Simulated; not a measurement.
# Geometry relaxation, with input and output: SiNH$_{6}$F (part 1 of 2)

System: SiNH$_{6}$F.
Method: RKS PBE/def2-SVP.

The input holds or restrains some coordinates. It belongs to a series of runs on one base structure; here: pulled along the bonds that form and break, towards end B. Figures and captions count atoms from 1; the log counts them from 0 in places.

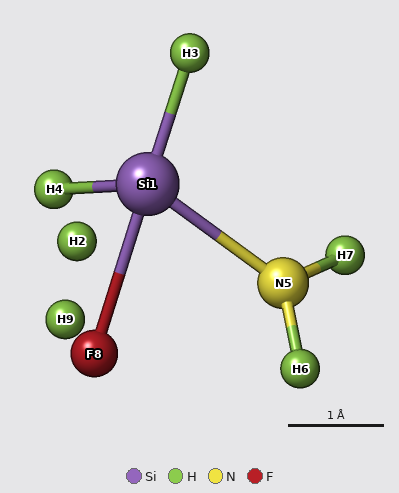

Figure 1. The starting structure (ball-and-stick view, seen at a tilt; atoms are numbered from 1 in the order of the input). Bond lengths as drawn: F–Si 1.89 Å, H–N 1.06 Å, H–Si 1.46 Å and N–Si 1.82 Å.

## Input file
```yaml
crystal:
  periodic: [false, false, false]
  atoms:
    - { symbol: Si, position_ang: [0.0, 0.0, 0.0] }
    - { symbol: H, position_ang: [0.0, 0.0, 1.81] }
    - { symbol: H, position_ang: [1.3768, 0.0, -0.4862] }
    - { symbol: H, position_ang: [-0.6877, 1.1914, -0.4862] }
    - { symbol: "N", position_ang: [-0.8572, -1.4851, -0.6061] }
    - { symbol: H, position_ang: [-1.3922, -2.1014, 0.0704] }
    - { symbol: H, position_ang: [-0.8219, -1.7344, -1.6357] }
    - { symbol: F, position_ang: [-1.7936, 0.0, 0.596] }
    - { symbol: H, position_ang: [-0.9735, 0.0, 1.693] }
basis:
  gaussian: { orbitals: def2-SVP }
hamiltonian:
  xc: pbe
relax:
  f_tol: 0.15
  max_steps: 25
  restrain:
    - { distance: [0, 7], at: 1.59, k: 30.0 }
    - { distance: [8, 1], at: 0.66, k: 30.0 }
    - { distance: [0, 1], at: 2.66, k: 30.0 }
    - { distance: [8, 7], at: 2.12, k: 30.0 }
```

Run as:
```bash
dft run input.yaml --threads 1 --pin off --max-ram 2048MiB --backend cpu --events-out ev --progress --plain --runs-dir out
```

## The program's output
```
The last accepted step is kept in [file] (removed where the run ends without a failure and the disk answers)
Engine: dft, aarch64-unknown-linux-gnu
Functional definition: PBE
  parameter kappa = 0.804
  parameter beta = 0.06672455060314922
  exchange = pbe_x(kappa = kappa, mu = beta*pi^2/3)
  correlation = pbe_c(beta = beta)
864 factors; their error is unknown
mean field evaluation 1: about -12155.3320 eV, gradient 6.8e1 eV
mean field evaluation 2: about -12078.5640 eV, gradient 1.7e2 eV
mean field evaluation 4: about -12164.3418 eV, gradient 1.2e1 eV
mean field evaluation 8: about -12164.6692 eV, gradient 2.4e-1 eV
mean field evaluation 16: about -12164.6126 eV, gradient 7.7e-5 eV
mean field -12164.61261134 eV, -447.0412679961 hartree, gradient 1.2e-5 eV, S^2 0.000000; 0 other end points of the search recorded, 0 dependent functions left out
the calculation of the forces begins
reference -12164.61264503 eV, -447.0412692343 hartree; 18, 18 occupied and 58, 58 virtual orbitals, 864 factors
relax step   1: F+E_penalty+E_count = -12164.61261134 eV  Δ(F+E_penalty+E_count) = +0.000e0 eV  max|allowed force component| = 4.088e0 eV/Å  E_restraint = 22.17375097 eV  max|allowed force component, restraints' pulls added| = 2.411e1 eV/Å  Δτ_max = 0.0000 Å  (26 SCF iters, accepted)
  distance Si 0 - F 7 = 1.8900 Å
  distance H 8 - H 1 = 0.9805 Å
  distance Si 0 - H 1 = 1.8100 Å
  distance H 8 - F 7 = 1.3697 Å
these checks for a lower state are left out or cut short: starts, cluster_reference, orbital_swaps, neighbouring_geometries, increment
864 factors; their error is unknown
mean field -12164.94433873 eV, -447.0534587529 hartree, gradient 2.6e-5 eV, S^2 0.000000; 0 other end points of the search recorded, 0 dependent functions left out
[... from here on the field's lines of each further geometry are left out, up to the last ...]
relax step   2: F+E_penalty+E_count = -12164.94433873 eV  Δ(F+E_penalty+E_count) = -3.317e-1 eV  max|allowed force component| = 3.477e0 eV/Å  E_restraint = 8.94276715 eV  max|allowed force component, restraints' pulls added| = 1.433e1 eV/Å  Δτ_max = 0.1949 Å  (32 SCF iters, accepted)
relax step   3: F+E_penalty+E_count = -12165.38592762 eV  Δ(F+E_penalty+E_count) = -4.416e-1 eV  max|allowed force component| = 2.934e0 eV/Å  E_restraint = 1.74316391 eV  max|allowed force component, restraints' pulls added| = 7.183e0 eV/Å  Δτ_max = 0.1947 Å  (32 SCF iters, accepted)
relax step   4: F+E_penalty+E_count = -12166.65212706 eV  Δ(F+E_penalty+E_count) = -1.266e0 eV  max|allowed force component| = 2.608e0 eV/Å  E_restraint = 0.13262749 eV  max|allowed force component, restraints' pulls added| = 1.654e0 eV/Å  Δτ_max = 0.1947 Å  (31 SCF iters, accepted)
relax step   5: F+E_penalty+E_count = -12167.47406370 eV  Δ(F+E_penalty+E_count) = -8.219e-1 eV  max|allowed force component| = 1.885e0 eV/Å  E_restraint = 0.11825282 eV  max|allowed force component, restraints' pulls added| = 8.716e-1 eV/Å  Δτ_max = 0.1949 Å  (32 SCF iters, accepted)
relax step   6: F+E_penalty+E_count = -12168.03278295 eV  Δ(F+E_penalty+E_count) = -5.587e-1 eV  max|allowed force component| = 1.049e0 eV/Å  E_restraint = 0.14117258 eV  max|allowed force component, restraints' pulls added| = 1.962e0 eV/Å  Δτ_max = 0.1960 Å  (26 SCF iters, accepted)
relax step   7: F+E_penalty+E_count = -12168.34537766 eV  Δ(F+E_penalty+E_count) = -3.126e-1 eV  max|allowed force component| = 1.345e0 eV/Å  E_restraint = 0.10967657 eV  max|allowed force component, restraints' pulls added| = 1.093e0 eV/Å  Δτ_max = 0.1996 Å  (26 SCF iters, accepted)
relax step   8: F+E_penalty+E_count = -12168.52059340 eV  Δ(F+E_penalty+E_count) = -1.752e-1 eV  max|allowed force component| = 1.701e0 eV/Å  E_restraint = 0.08641017 eV  max|allowed force component, restraints' pulls added| = 4.389e-1 eV/Å  Δτ_max = 0.1995 Å  (32 SCF iters, accepted)
relax step   9: F+E_penalty+E_count = -12168.58595282 eV  Δ(F+E_penalty+E_count) = -6.536e-2 eV  max|allowed force component| = 1.813e0 eV/Å  E_restraint = 0.07487353 eV  max|allowed force component, restraints' pulls added| = 2.288e-1 eV/Å  Δτ_max = 0.2000 Å  (31 SCF iters, accepted)
relax step  10: F+E_penalty+E_count = -12168.60029431 eV  Δ(F+E_penalty+E_count) = -1.434e-2 eV  max|allowed force component| = 1.579e0 eV/Å  E_restraint = 0.08867514 eV  max|allowed force component, restraints' pulls added| = 1.109e0 eV/Å  Δτ_max = 0.1976 Å  (26 SCF iters, accepted)
relax step  11: F+E_penalty+E_count = -12168.65323778 eV  Δ(F+E_penalty+E_count) = -5.294e-2 eV  max|allowed force component| = 1.712e0 eV/Å  E_restraint = 0.07426787 eV  max|allowed force component, restraints' pulls added| = 2.970e-1 eV/Å  Δτ_max = 0.1998 Å  (27 SCF iters, accepted)
relax step  12: F+E_penalty+E_count = -12168.68228231 eV  Δ(F+E_penalty+E_count) = -2.904e-2 eV  max|allowed force component| = 1.542e0 eV/Å  E_restraint = 0.07744357 eV  max|allowed force component, restraints' pulls added| = 2.104e-1 eV/Å  Δτ_max = 0.1997 Å  (26 SCF iters, accepted)
relax step  13: F+E_penalty+E_count = -12168.70564695 eV  Δ(F+E_penalty+E_count) = -2.336e-2 eV  max|allowed force component| = 1.477e0 eV/Å  E_restraint = 0.07485069 eV  max|allowed force component, restraints' pulls added| = 1.695e-1 eV/Å  Δτ_max = 0.2000 Å  (26 SCF iters, accepted)
relax step  14: F+E_penalty+E_count = -12168.70803965 eV  Δ(F+E_penalty+E_count) = -2.393e-3 eV  max|allowed force component| = 1.336e0 eV/Å  E_restraint = 0.08161019 eV  max|allowed force component, restraints' pulls added| = 1.125e0 eV/Å  Δτ_max = 0.1966 Å  (26 SCF iters, rejected (line search))
relax step  15: F+E_penalty+E_count = -12168.72168107 eV  Δ(F+E_penalty+E_count) = -1.603e-2 eV  max|allowed force component| = 1.493e0 eV/Å  E_restraint = 0.07273770 eV  max|allowed force component, restraints' pulls added| = 1.443e-1 eV/Å  Δτ_max = 0.0983 Å  (25 SCF iters, accepted)
relax step  16: F+E_penalty+E_count = -12168.73354187 eV  Δ(F+E_penalty+E_count) = -1.186e-2 eV  max|allowed force component| = 1.501e0 eV/Å  E_restraint = 0.07226266 eV  max|allowed force component, restraints' pulls added| = 5.395e-1 eV/Å  Δτ_max = 0.0980 Å  (25 SCF iters, accepted)
relax step  17: F+E_penalty+E_count = -12168.76008014 eV  Δ(F+E_penalty+E_count) = -2.654e-2 eV  max|allowed force component| = 1.501e0 eV/Å  E_restraint = 0.07347560 eV  max|allowed force component, restraints' pulls added| = 2.042e-1 eV/Å  Δτ_max = 0.1500 Å  (24 SCF iters, accepted)
relax step  18: F+E_penalty+E_count = -12168.75230098 eV  Δ(F+E_penalty+E_count) = +7.779e-3 eV  max|allowed force component| = 1.491e0 eV/Å  E_restraint = 0.07809557 eV  max|allowed force component, restraints' pulls added| = 3.160e-1 eV/Å  Δτ_max = 0.1819 Å  (25 SCF iters, rejected (line search))
relax step  19: F+E_penalty+E_count = -12168.76975167 eV  Δ(F+E_penalty+E_count) = -9.672e-3 eV  max|allowed force component| = 1.529e0 eV/Å  E_restraint = 0.07362901 eV  max|allowed force component, restraints' pulls added| = 2.451e-1 eV/Å  Δτ_max = 0.0887 Å  (27 SCF iters, accepted)
the calculation of the forces begins
reference -12168.77637260 eV, -447.1942834004 hartree; 18, 18 occupied and 58, 58 virtual orbitals, 864 factors
relax step  20: F+E_penalty+E_count = -12168.77634004 eV  Δ(F+E_penalty+E_count) = -6.588e-3 eV  max|allowed force component| = 1.579e0 eV/Å  E_restraint = 0.07423575 eV  max|allowed force component, restraints' pulls added| = 6.873e-2 eV/Å  Δτ_max = 0.1000 Å  (27 SCF iters, accepted)
  distance Si 0 - F 7 = 1.6229 Å
  distance H 8 - H 1 = 0.7209 Å
  distance Si 0 - H 1 = 2.6707 Å
  distance H 8 - F 7 = 2.1266 Å
864 factors; their error is unknown
mean field evaluation 160: about -12160.9123 eV, gradient 6.4e1 eV
```

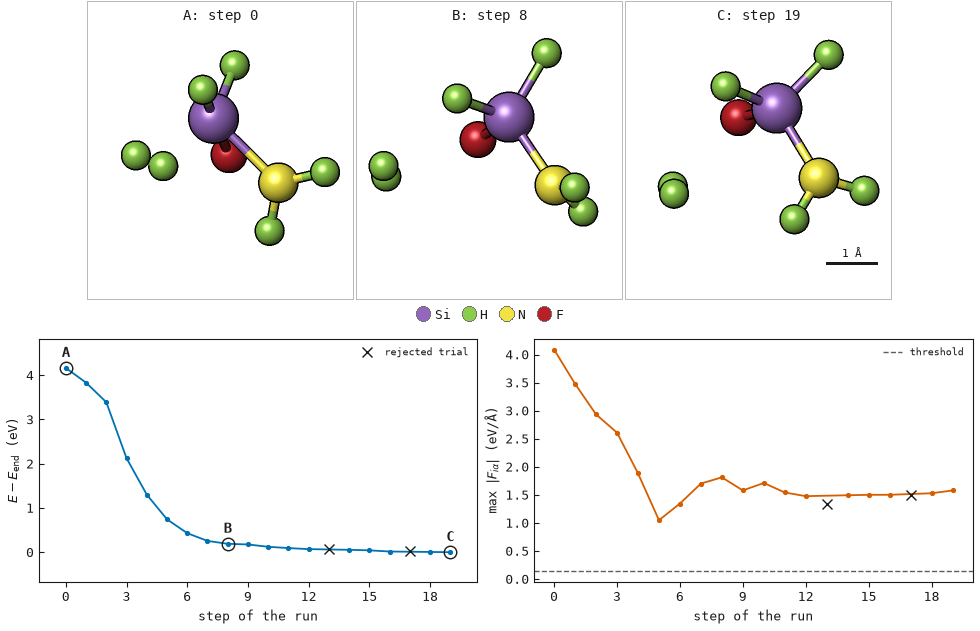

Figure 2. Frames of the restrained relaxation (ball-and-stick view, seen at a tilt) above the curves, on which the letters mark them (the first geometry is step 0 here and step 1 in the log).

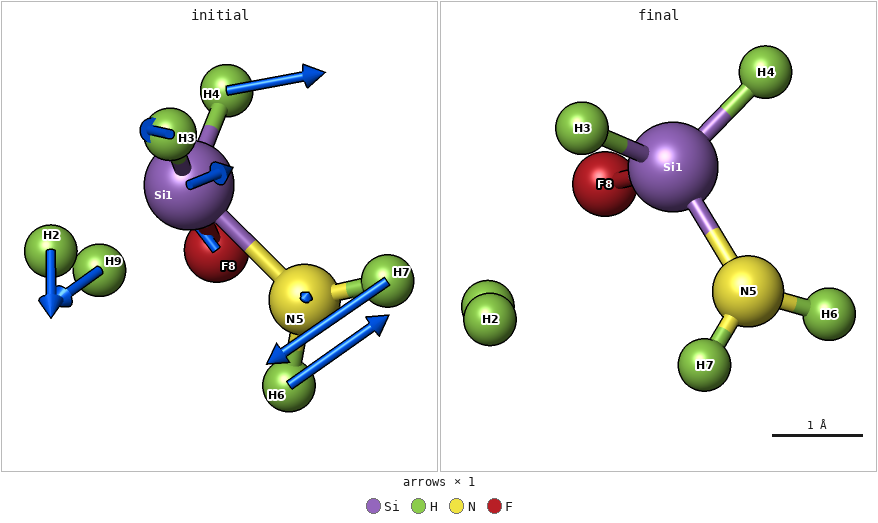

Figure 3. Before (left) and after (right) the restrained relaxation, at one scale (ball-and-stick view, seen at a tilt). The blue arrows give the displacements, at true length. After 19 geometry steps the energy has fallen by 4.164 eV. Largest force component: 4.1 eV/Å at the start, 1.6 eV/Å at the end. The line search rejected the trial steps at points 13, 17 (counted from 0) and went back. The atom that moves furthest after the best rigid fit is H7 (1.65 Å). Largest moves by element: H 1.65 Å, F 0.94 Å, Si 0.69 Å, N 0.13 Å. Among the contacts that change: Si1–F8 1.890 → 1.623 Å, H2–H9 0.981 → 0.721 Å, Si1–N5 1.819 → 1.723 Å, N5–H6 1.060 → 1.022 Å. New bonds form: H2–H9 (0.98 → 0.72 Å). Among the angles that change: H3–Si1–F8 178.9° → 107.8°, N5–Si1–F8 70.0° → 115.5°, H4–Si1–F8 70.0° → 105.0°. (Atoms are counted from 1 in the order of the input.)

```
mean field -12168.77634004 eV, -447.1942822037 hartree, gradient 2.0e-5 eV, S^2 0.000000; 1 other end points of the search recorded, 0 dependent functions left out
the calculation of the forces begins
reference -12168.77637260 eV, -447.1942834004 hartree; 18, 18 occupied and 58, 58 virtual orbitals, 864 factors
Total energy: -12168.77637260 eV, -447.1942834004 hartree
Atom 0 at    -0.630577     0.236721    -0.349146 Å, force     0.432722    -0.195189    -0.982978 eV/Å
Atom 1 at     0.314162    -0.822407     1.913200 Å, force     1.578502    -1.056147    -0.337765 eV/Å
Atom 2 at     0.799088     0.580468    -0.078633 Å, force    -0.000727     0.018298     0.012906 eV/Å
Atom 3 at    -1.178928     0.991975    -1.521947 Å, force    -0.007618    -0.021535    -0.019452 eV/Å
Atom 4 at    -0.760643    -1.439037    -0.726197 Å, force     0.017850    -0.031186    -0.004331 eV/Å
Atom 5 at    -1.587676    -1.787939    -1.214575 Å, force    -0.000995    -0.009814     0.003114 eV/Å
Atom 6 at    -0.337873    -2.167958    -0.145660 Å, force    -0.045632     0.068730    -0.028583 eV/Å
Atom 7 at    -1.509339     0.736180     0.920557 Å, force    -0.645367     0.421260     0.631907 eV/Å
Atom 8 at    -0.257515    -0.457502     2.157602 Å, force    -1.328734     0.805583     0.725182 eV/Å
Dipole moment:     0.003822    -0.374899    -0.104864 e Å
```

## Trajectory as extended XYZ (Å, eV, eV/Å), 20 frames, from step=1 to step=20
```
9
Properties=species:S:1:pos:R:3:forces:R:3 step=1 energy=-12164.61261
Si    0.0000    0.0000    0.0000   -3.6661  -1.9917  -1.0971
H     0.0000    0.0000    1.8100    0.2847  -0.0350  -0.2457
H     1.3768    0.0000   -0.4862    1.2307  -0.0794   0.3661
H    -0.6877    1.1914   -0.4862    1.0168   1.4527  -0.5877
N    -0.8572   -1.4851   -0.6061    1.9247  -1.0427  -1.4678
H    -1.3922   -2.1014    0.0704    0.4818   1.1132  -1.4834
H    -0.8219   -1.7344   -1.6357    0.2676  -0.5248   1.6353
F    -1.7936    0.0000    0.5960   -1.3546   0.8684   4.0883
H    -0.9735    0.0000    1.6930   -0.1857   0.2393  -1.2080
9
Properties=species:S:1:pos:R:3:forces:R:3 step=2 energy=-12164.94434
Si   -0.0893   -0.0086   -0.1483   -3.4768  -1.8993  -0.2636
H    -0.0430   -0.0006    2.0001    0.4508  -0.0345   0.1619
H     1.3790   -0.0020   -0.4829    0.3554  -0.1278   0.7172
H    -0.6858    1.2261   -0.5060    0.6130   2.1087  -1.0658
N    -0.8450   -1.5156   -0.6313    2.0925  -1.2730  -1.3459
H    -1.3901   -2.0913    0.0539    0.1330   1.0037  -1.2635
H    -0.8196   -1.7523   -1.6330    0.2224  -1.0065   0.5306
F    -1.8174    0.0112    0.5021   -0.6021   1.1123   2.7967
H    -0.8380    0.0036    1.8006    0.2117   0.1164  -0.2677
```

Run time: the PBE/def2-SVP relaxation behind this (9 atoms in its input) took 42 s of wall time on one thread of Arm Neoverse V1, with a peak memory of 0.13 GiB. The host was shared with other jobs. The program was a development build.
